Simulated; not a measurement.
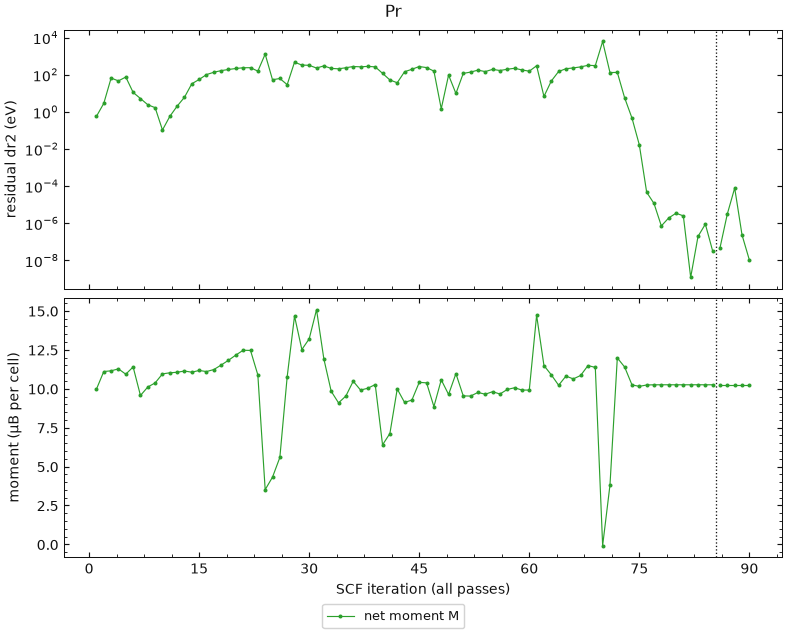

The plot shows the SCF iterations of a calculation: density residual dr2, magnetic moments. The dotted line parts a first SCF on fewer bands from the closing SCF on all bands, which starts from the first one's density. dr2 is the charge part; the magnetisation has a residual of its own.

The run: Pr (P6_3/mmc, 4 atoms in the cell; volume × 1.04), by the program, DFT, PBE, plane waves (420 eV) with PAW, scalar-relativistic; 13×13×4 k-mesh, Fermi–Dirac smearing of 0.05 eV, collinear spins.

Did the calculation converge?

The run converged; it took 90 iterations in all. There are 2 passes, of 85 and 5 iterations. In pass 1 (steps counted along the axis), the residual falls unevenly and jumps up by a factor of two or more 17 times on the way down, most sharply at step 83 (by a factor of about 200). After iteration 69 the program gave up density mixing and went on by direct minimisation of the free energy. The program keeps the magnetisation out of the quasi-Newton mixer until iteration 23 and then restarts the mixer with it. The state reached needn't be the lowest one.

What happens to the magnetisation?

The net moment goes from 10.0 to 10.3 μB per cell, with excursions between −0.1 and 15.1 on the way.

Timing: the PBE equation of state behind this (4 atoms in its input) needed 7.4 min on 4 threads (processor not recorded). The program was a development build.
